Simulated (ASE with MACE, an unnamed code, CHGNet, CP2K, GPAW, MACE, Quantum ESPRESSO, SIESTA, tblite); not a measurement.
# Machine-learned potentials runs on twisted 2H-MoSe2/1T-TaS2 bilayer, 21.79° (42 atoms)

Wanted: machine-learned potentials inputs and outputs for twisted 2H-MoSe2/1T-TaS2 bilayer, 21.79° (42 atoms), checked against a plane-wave reference.

Program: ASE with MACE. Level of theory: the method is named at each step. Results are calculated unless marked as measured.

### 1. Set-up

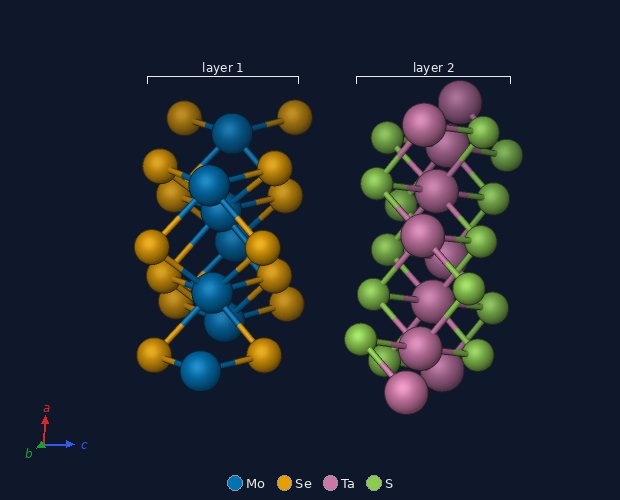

The cell as given, from the side, with the c axis across the page (molybdenum blue, selenium orange, tantalum pink, sulfur green). Some periodic images of atoms are drawn too.

The cell holds 42 atoms: 7 Mo, 14 Se, 7 Ta and 14 S. Cell: a = 8.797 Å, b = 8.797 Å, c = 21.570 Å, α = 90.0°, β = 90.0°, γ = 120.0°. 2H-MoSe2 (a = 3.29 Å) under 1T-TaS2 (a = 3.36 Å), bilayer, commensurate cell of 7 unit cells a layer, twist 21.79 deg, both strained to the mean lattice constant; facing planes 3.17 Å apart; 12 Å of vacuum; layers as built, displaced by a Gaussian of 0.01 Å. Then every atom was moved at random, 0.03 Å r.m.s. a Cartesian component. Regions: layer 1, 21 atoms (7 Mo and 14 Se); layer 2, 21 atoms (7 Ta and 14 S). Vacuum lies along c.

The yardstick, on the same geometry:

```
method                 : Kohn-Sham DFT, PBE, PAW, plane waves (unnamed code); cutoff 420 eV, Γ point, fermi-dirac smearing of 0.05 eV; PAW set soft_2
r.m.s. force component : 0.4461 eV/Å
longest force          : 1.448 eV/Å
SCF cycles             : 26
time                   : 13 s on 8 threads of Arm Neoverse V2, shared host
CPU time               : 93 s
```

### 2. MACE MP-0b3 medium potential

Method: machine-learned interatomic potential MACE MP-0b3 medium, trained on PBE(+U) plane-wave data.

File run.py:

```python
import numpy as np
from ase.io import read
import mlip  # loads the published weights by name

atoms = read("structure.xyz")
atoms.calc = mlip.calc("mace-mp-0b3-medium")
energy = atoms.get_potential_energy()
forces = atoms.get_forces()
print(f"energy {energy:.6f} eV")
print("forces (eV/A)")
for i, (a, f) in enumerate(zip(atoms, forces)):
    print(f"{i:4d} {a.symbol:2s} {f[0]:10.5f} {f[1]:10.5f} {f[2]:10.5f}")
```

File structure.xyz:

```xyz
42
Lattice="8.79710 0.00000 0.00000 -4.39855 7.61851 0.00000 0.00000 0.00000 21.57000" Properties=species:S:1:pos:R:3 pbc="T T T"
Mo 0.63449 1.78144 7.67590
Se 1.88451 0.43288 9.32061
Se 1.94200 0.40523 6.00509
Mo 0.02973 5.03233 7.69747
Se 1.25878 3.68142 9.32989
Se 1.24083 3.63631 6.02709
Mo 3.77602 0.73541 7.70071
Se 0.64175 6.87052 9.36246
Se 0.62886 6.88355 6.04672
Mo 3.20887 4.00558 7.66080
Se 4.44654 2.51723 9.34110
Se 4.42965 2.53445 6.01350
Mo 2.47528 7.28947 7.69510
Se 3.73556 5.87380 9.42264
Se 3.76903 5.87143 5.99797
Mo 6.25447 2.95492 7.69337
Se 7.52513 1.45163 9.32665
Se 7.47278 1.43670 6.03054
Mo -3.10912 6.19621 7.65713
Se -1.85979 4.72165 9.32277
Se -1.88086 4.70390 6.03982
Ta -1.91847 5.41082 14.06062
S -0.62657 6.84592 15.58713
S 0.01399 5.05869 12.50866
Ta 4.38615 7.58484 14.02611
S 1.32801 1.43335 15.60137
S -2.53022 7.28391 12.51729
Ta 0.65349 3.25699 14.05221
S 1.92054 4.76286 15.56750
S 2.50986 2.91096 12.54921
Ta 1.25834 6.51596 14.05738
S 6.85857 0.37453 15.57634
S 3.12126 6.17137 12.53735
Ta 3.14312 1.08975 14.07744
S 4.39059 2.54344 15.56038
S 5.03854 0.69725 12.56517
Ta 3.74906 4.37790 14.09405
S 4.99354 5.83921 15.56383
S 5.63182 4.07773 12.47738
Ta 6.28817 2.19703 14.03409
S -1.27800 3.64630 15.55434
S -0.61496 1.82852 12.53519
```

Run with:

```
$ OMP_NUM_THREADS=1 python run.py > output.txt
```

Output:

```text
energy -300.432550 eV
forces (eV/A)
   0 Mo   -0.33425    0.57624   -0.33084
   1 Se    0.09518   -0.41807    0.51198
   2 Se   -0.24393   -0.16673   -0.26199
   3 Mo   -0.35258    0.68116   -0.38480
   4 Se    0.45474   -0.65755    0.25301
   5 Se    0.38582   -0.24421   -0.23682
   6 Mo    0.23872   -0.06055   -0.17548
   7 Se   -0.30441    0.08574    0.08065
   8 Se   -0.18996   -0.08295   -0.26980
   9 Mo   -0.25963    0.33146    0.40489
  10 Se   -0.40921    0.33903    0.44029
  11 Se   -0.22801    0.04180   -0.29302
  12 Mo    0.36805   -0.51794    0.11455
  13 Se    0.52019   -0.39016   -1.08286
  14 Se    0.09340   -0.20828    0.24390
  15 Mo    0.27771   -0.44468   -0.16838
  16 Se    0.08264    0.26623    0.21458
  17 Se    0.41517    0.32434   -0.16059
  18 Mo   -0.49626    0.05060    0.46283
  19 Se   -0.21495    0.27695    0.47196
  20 Se    0.11987    0.23109   -0.53584
  21 Ta    0.11968    0.20941   -0.38539
  22 S    -0.08349    0.17246    0.33724
  23 S    -0.18266    0.04516   -0.21593
[...]
34 S     0.19875    0.04449    0.69883
  35 S    -0.09172    0.29547   -0.89561
  36 Ta    0.29056   -0.14579   -0.58222
  37 S     0.26584   -0.07292    0.91589
  38 S    -0.04330   -0.49421   -0.12366
  39 Ta   -0.02963    0.16493   -0.13278
  40 S     0.20530   -0.19682    0.75183
  41 S    -0.07558    0.04146   -0.47720
```

Banners, paths, timers and routine set-up lines are dropped from the logs unmarked, and long logs keep their key lines alone; longer cuts are marked.

Compared with the plane-wave run:

| Item | Value |
| --- | --- |
| r.m.s. force component | 0.3579 eV/Å |
| r.m.s. difference of force components | 224.1 meV/Å |
| longest difference of force vectors | 1203 meV/Å |
| force difference over r.m.s. force | 50.23 % |
| slope of forces against the reference's | 0.6957 |
| correlation of force components | 0.8671 |

Length of the force difference by element (eV/Å):

```csv
element,atoms,mean,most
Mo,7,0.45,0.72
S,14,0.25,0.41
Se,14,0.16,0.35
Ta,7,0.62,1.2
```

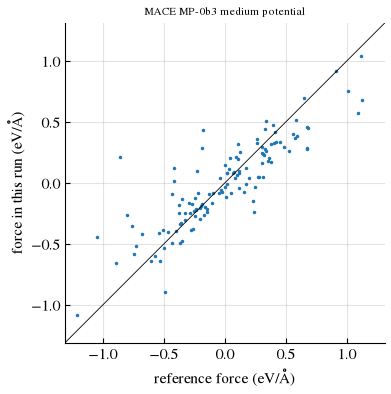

Force components against those of the reference; the line marks equality.

The surroundings of Se14, which bears the longest force, nearest first, numbered as they follow in the input and with coordinates relative to it.

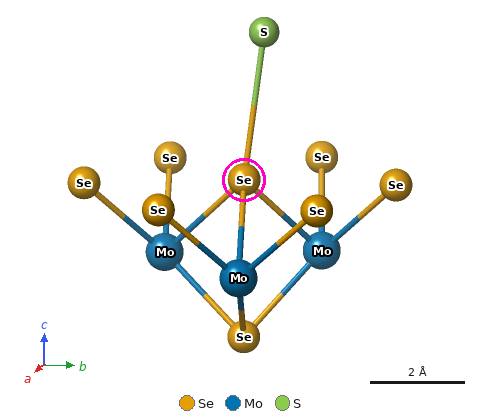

The atoms of the table, within 3.4 Å (arrows a, b, c point along x, y, z); some may hide others; the central atom is ringed.

```csv
atom,x,y,z,distance (Å),bonds,Fx,Fy,Fz (eV/Å)
Se14,0.00,0.00,0.00,0.00,3,0.52,-0.39,-1.08
Mo13,-1.26,1.42,-1.73,2.56,6,0.37,-0.52,0.11
Mo10,-0.53,-1.87,-1.76,2.62,6,-0.26,0.33,0.40
Mo19,1.95,0.32,-1.77,2.65,6,-0.50,0.05,0.46
S33,-0.61,0.30,3.11,3.19,3,0.06,-0.03,-0.64
Se8,-3.09,1.00,-0.06,3.25,3,-0.30,0.09,0.08
Se17,-0.61,3.20,-0.10,3.26,3,0.08,0.27,0.21
Se5,-2.48,-2.19,-0.09,3.31,3,0.45,-0.66,0.25
Se2,2.55,2.18,-0.10,3.35,3,0.10,-0.42,0.51
Se20,3.20,-1.15,-0.10,3.40,3,-0.21,0.28,0.47
Se15,0.03,0.00,-3.42,3.42,3,0.09,-0.21,0.24
Se11,0.71,-3.36,-0.08,3.43,3,-0.41,0.34,0.44
```

Atoms are counted from 1 here, from 0 in the log.

Forces lie 50 % from the reference's.

### 3. MACE MP-0b2 small potential

Method: machine-learned interatomic potential MACE MP-0b2 small, trained on PBE(+U) plane-wave data.

Changes to run.py since step 2:

```diff
@@ -5,3 +5,3 @@
 atoms = read("structure.xyz")
-atoms.calc = mlip.calc("mace-mp-0b3-medium")
+atoms.calc = mlip.calc("mace-mp-0b2-small")
 energy = atoms.get_potential_energy()
```

structure.xyz is that of step 2.

Output:

```text
energy -300.271435 eV
forces (eV/A)
   0 Mo   -0.37555    0.75834   -0.36376
   1 Se    0.09876   -0.56043    0.41213
   2 Se   -0.28918   -0.24864   -0.27847
   3 Mo   -0.49415    0.92283   -0.43930
   4 Se    0.55275   -0.83277    0.15130
   5 Se    0.44552   -0.29587   -0.26005
   6 Mo    0.31169   -0.06942   -0.20820
   7 Se   -0.34801    0.09744   -0.07539
   8 Se   -0.19536   -0.04738   -0.30977
   9 Mo   -0.41448    0.32454    0.48348
  10 Se   -0.52637    0.43276    0.38894
  11 Se   -0.26295    0.07781   -0.30193
  12 Mo    0.42067   -0.54147    0.00133
  13 Se    0.68826   -0.50566   -1.21266
  14 Se    0.10841   -0.27890    0.25513
  15 Mo    0.40570   -0.67357   -0.18976
  16 Se    0.04945    0.32137    0.08972
  17 Se    0.47668    0.39381   -0.20574
  18 Mo   -0.55133    0.08777    0.59422
  19 Se   -0.23550    0.36533    0.41701
  20 Se    0.16002    0.27155   -0.63282
  21 Ta    0.14175    0.21993   -0.42739
  22 S    -0.07588    0.15824    0.39077
  23 S    -0.16588    0.02764   -0.07220
[...]
34 S     0.19050    0.05014    0.71243
  35 S    -0.07378    0.32406   -0.69939
  36 Ta    0.30223   -0.18398   -0.61849
  37 S     0.21993   -0.04668    0.96188
  38 S    -0.07454   -0.44985    0.01312
  39 Ta   -0.07589    0.13382   -0.13731
  40 S     0.19026   -0.18395    0.78117
  41 S    -0.01300    0.05835   -0.30527
```

Against the reference:

```
r.m.s. force component                  : 0.3863 eV/Å
r.m.s. difference of force components   : 198.7 meV/Å
longest difference of force vectors     : 1227 meV/Å
force difference over r.m.s. force      : 44.55 %
slope of forces against the reference's : 0.7758
correlation of force components         : 0.8958
```

Against the first run (50 %), the force difference from the reference is 45 %.

### 4. Relaxation (MACE MP-0b2 small potential)

Method: machine-learned interatomic potential MACE MP-0b2 small, trained on PBE(+U) plane-wave data.

File run.py:

```python
import numpy as np
from ase.io import read
from ase.optimize import LBFGS
import mlip  # loads the published weights by name

atoms = read("structure.xyz")
atoms.calc = mlip.calc("mace-mp-0b2-small")
opt = LBFGS(atoms, trajectory="path.traj")
done = opt.run(fmax=0.05, steps=600)
print("converged" if done else "step limit reached")
```

structure.xyz is that of step 3.

Run with:

```
$ OMP_NUM_THREADS=2 python run.py > output.txt
```

Output:

```text
Step          Energy          fmax
LBFGS:    0     -300.271435        1.483214
LBFGS:    1     -300.505345        1.221877
LBFGS:    2     -300.830994        0.389370
LBFGS:    3     -300.854363        0.366249
LBFGS:    4     -300.907206        0.248089
LBFGS:    5     -300.920124        0.236863
LBFGS:    6     -300.946354        0.291919
LBFGS:    7     -300.970015        0.300174
LBFGS:    8     -300.997181        0.226999
LBFGS:    9     -301.021049        0.270971
LBFGS:   10     -301.047161        0.292073
LBFGS:   11     -301.073842        0.258272
LBFGS:   12     -301.100707        0.284083
LBFGS:   13     -301.126764        0.305970
LBFGS:   14     -301.151836        0.308282
LBFGS:   15     -301.174620        0.287242
LBFGS:   16     -301.193621        0.223553
LBFGS:   17     -301.207776        0.189094
LBFGS:   18     -301.218357        0.188884
LBFGS:   19     -301.226577        0.200486
LBFGS:   20     -301.232167        0.150307
LBFGS:   21     -301.235562        0.099120
LBFGS:   22     -301.238091        0.083962
LBFGS:   23     -301.240360        0.077281
LBFGS:   24     -301.242318        0.093151
LBFGS:   25     -301.243870        0.083384
LBFGS:   26     -301.245175        0.063303
LBFGS:   27     -301.246327        0.053640
LBFGS:   28     -301.247269        0.060818
LBFGS:   29     -301.248043        0.064253
LBFGS:   30     -301.248791        0.056809
LBFGS:   31     -301.249600        0.045618
converged
```

Relaxation path (22 of 32):

| step | energy less that of the first step (eV) | largest force (eV/Å) |
| --- | --- | --- |
| 0 | 0.0000 | 1.4832 |
| 1 | -0.2339 | 1.2219 |
| 3 | -0.5829 | 0.3662 |
| 4 | -0.6358 | 0.2481 |
| 6 | -0.6749 | 0.2919 |
| 7 | -0.6986 | 0.3002 |
| 9 | -0.7496 | 0.2710 |
| 10 | -0.7757 | 0.2921 |
| 12 | -0.8293 | 0.2841 |
| 13 | -0.8553 | 0.3060 |
| 15 | -0.9032 | 0.2872 |
| 16 | -0.9222 | 0.2236 |
| 18 | -0.9469 | 0.1889 |
| 19 | -0.9551 | 0.2005 |
| 21 | -0.9641 | 0.0991 |
| 22 | -0.9667 | 0.0840 |
| 24 | -0.9709 | 0.0932 |
| 25 | -0.9724 | 0.0834 |
| 27 | -0.9749 | 0.0536 |
| 28 | -0.9758 | 0.0608 |
| 30 | -0.9774 | 0.0568 |
| 31 | -0.9782 | 0.0456 |

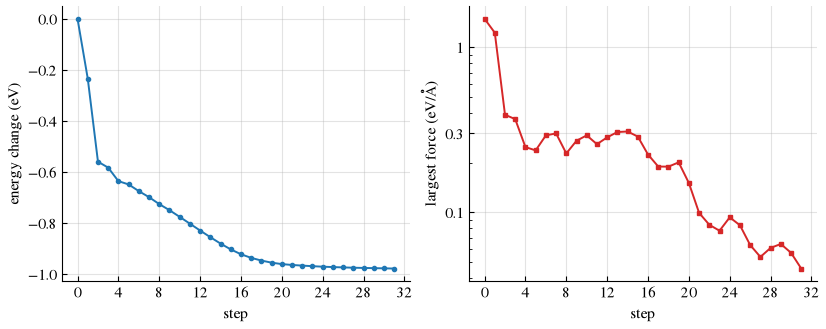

Energy and largest force along the relaxation.

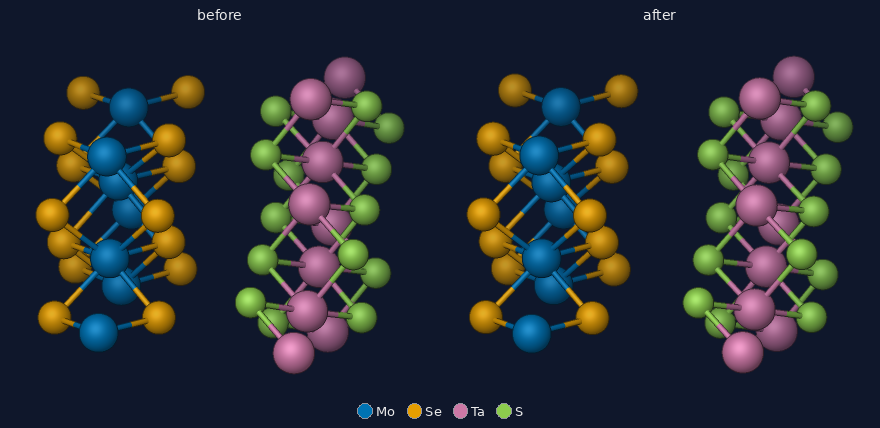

Before and after, at one scale.

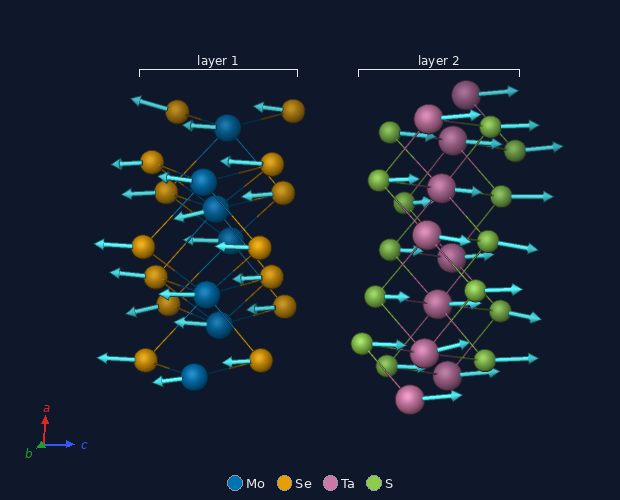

Displacements in the relaxation, exaggerated; the longest in the cell stands for 0.32 Å. Some periodic images of atoms are drawn too.

The atoms that moved most (Å):

```
atom      dx      dy      dz  length
Se14   0.046  -0.057  -0.308   0.317
 S41   0.027  -0.020   0.307   0.309
 S35   0.002   0.000   0.302   0.302
 S29  -0.040  -0.026   0.287   0.291
Ta25   0.011   0.040   0.287   0.290
 S23  -0.015   0.057   0.275   0.281
 S38   0.037  -0.049   0.271   0.278
 Se9   0.007   0.020  -0.275   0.276
```

From the first step to the last the energy fell by 0.978 eV, and the largest move was 0.32 Å (Se14).

### 5. Local order at the end (MACE MP-0b2 small potential)

Normalised to the volume that the atoms fill. g(r), total and by pair (bins of 0.2 Å):

```
r (Å)  total    S-S  S-Se  S-Mo   S-Ta  Se-Se  Se-Mo
 2.40   2.50   0.00  0.00  0.00  22.55   0.00   0.00
 2.60   2.41   0.00  0.00  0.00   0.00   0.00  21.70
 2.80   0.00   0.00  0.00  0.00   0.00   0.00   0.00
 3.00   0.00   0.00  0.00  0.00   0.00   0.00   0.00
 3.20   0.27   0.00  0.00  0.00   0.00   0.00   0.00
 3.40   4.12  12.50  0.00  0.00   0.00  14.60   0.00
 3.60   0.52   4.70  0.00  0.00   0.00   0.00   0.00
 3.80   0.21   0.47  0.69  0.00   0.00   0.00   0.00
 4.00   0.22   0.00  0.59  0.00   0.80   0.00   0.00
 4.20   1.69   0.00  0.00  0.00   7.25   0.00   7.95
 4.40   0.11   0.00  0.49  0.00   0.00   0.00   0.00
 4.60   0.05   0.00  0.23  0.00   0.00   0.00   0.00
 4.80   0.78   0.00  0.43  0.00   0.00   6.20   0.00
 5.00   0.31   2.83  0.00  0.00   0.00   0.00   0.00
 5.20   0.54   0.00  0.48  0.12   3.43   0.00   0.00
 5.40   1.99   0.00  0.39  0.67   6.40   0.00   9.70
 5.60   0.13   0.00  0.26  0.00   0.00   0.00   0.00
 5.80   1.59   4.17  0.05  1.17   0.00   4.14   0.00
 6.00   0.58   3.90  0.28  0.00   0.00   0.00   0.00
 6.20   0.23   0.00  0.38  1.01   0.00   0.00   0.00
 6.40   0.13   0.00  0.24  0.24   0.00   0.00   0.00
 6.60   1.45   3.12  0.04  0.23   0.00   6.25   0.00
 6.80   0.26   0.00  0.53  0.42   0.00   0.00   0.00
 7.00   0.68   0.00  0.57  0.81   3.35   0.00   0.00
 7.20   1.10   0.00  0.73  0.12   2.14   0.00   5.45
 7.40   0.52   0.00  0.51  0.25   0.00   2.50   0.00
 7.60   0.53   2.40  0.52  0.68   0.00   0.00   0.00
 7.80   0.79   0.00  0.57  0.65   2.25   0.00   2.23
```

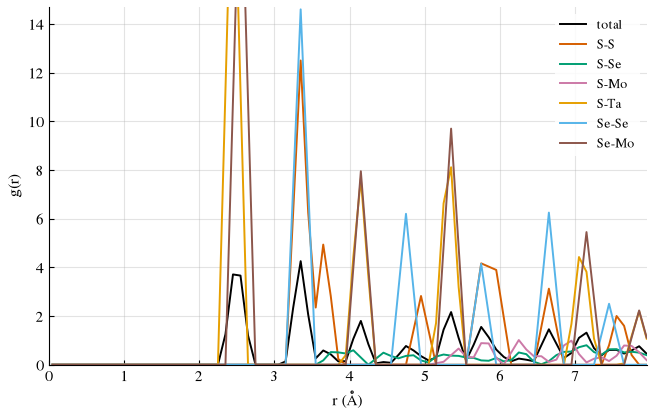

Pair distribution functions, lightly smoothed, with peaks cut at 14.

Bonds by pair of elements; cutoffs follow the first minimum of g(r), held within bounds set by covalent radii, and pairs that aren't listed don't count as bonded:

```
pair A-B  cutoff (Å)  bonds  mean length (Å)  spread (Å)  shortest (Å)  B about A  A about B
    S-Ta        3.22     42             2.47       0.008          2.46          3          6
   Se-Mo        3.21     42             2.55       0.002          2.54          3          6
```

How many atoms have how many bonded neighbours:

```csv
element,mean,3,6
Mo,6,0,7
S,3,14,0
Se,3,14,0
Ta,6,0,7
```

### 6. The ladder

Differences are against the plane-wave reference, forces as r.m.s. over components; share is that over the reference's r.m.s. force, slope the least-squares factor from reference forces to these. Total energies of different programs have different zeros and aren't compared.

```
                         run  Δ force, r.m.s. (meV/Å)  share (%)  slope  cores  CPU time  memory (GiB)
                   reference                        -          -      -      8      93 s           1.7
MACE MP-0b3 medium potential                      224       50.2  0.696      1         -             -
 MACE MP-0b2 small potential                      199       44.5  0.776      1         -             -
```

CPU time is summed over cores on a shared host, where runs went side by side, so it is rough. Memory under MPI is the largest rank's times the ranks.

### 7. Outcome

| Item | Value |
| --- | --- |
| nearest in forces | MACE MP-0b2 small potential, 45 % |
| energy change in the relaxation (MACE MP-0b2 small potential) | -23.29 meV/atom |
| r.m.s. displacement (MACE MP-0b2 small potential) | 0.2468 Å |

**Reading.** Machine-learned potentials differ by 45 % (MACE MP-0b2 small potential) to 50 % (MACE MP-0b3 medium potential); they were trained on other programs' data. Among those trained on PBE data the slope goes as low as 0.70, with a correlation of 0.87, so directions differ as well as sizes. The relaxation (MACE MP-0b2 small potential): from the first step to the last the energy fell by 0.978 eV, and the largest move was 0.32 Å (Se14). The electron count is odd in unnamed-code plane waves (reference), and they have no spin polarisation, so the unpaired electron is spread evenly over both spins. Machine-learned potentials mimic data converged in k, so the reference's own k-point error enters their differences. The reference's PBE has no dispersion term, which matters for the binding between molecules or layers. The electron count is odd and the run has no spin polarisation, so levels at the top are partly filled by construction. The electronic-structure runs sample only Γ, in a cell whose shortest periodic width is 8 Å, which is coarse for a cell with partly filled levels. Spin–orbit coupling is left out, which matters for the levels of the heavy elements.

[Also dropped from logs without a mark: logging warnings of Python, and SIESTA's first energy breakdown and zero terms.]

[Logs are printed without paths, hosts, clocks, repeated set-up lines and the standing remarks that a program may print on its own settings, such as how far it seeks lower states.]

[Hosts, paths, dates, database ids (printed as entryN), source tags and the programs' standing remarks are cut or masked in the printed files.]

[This study's Quantum ESPRESSO runs used version 7.5.]
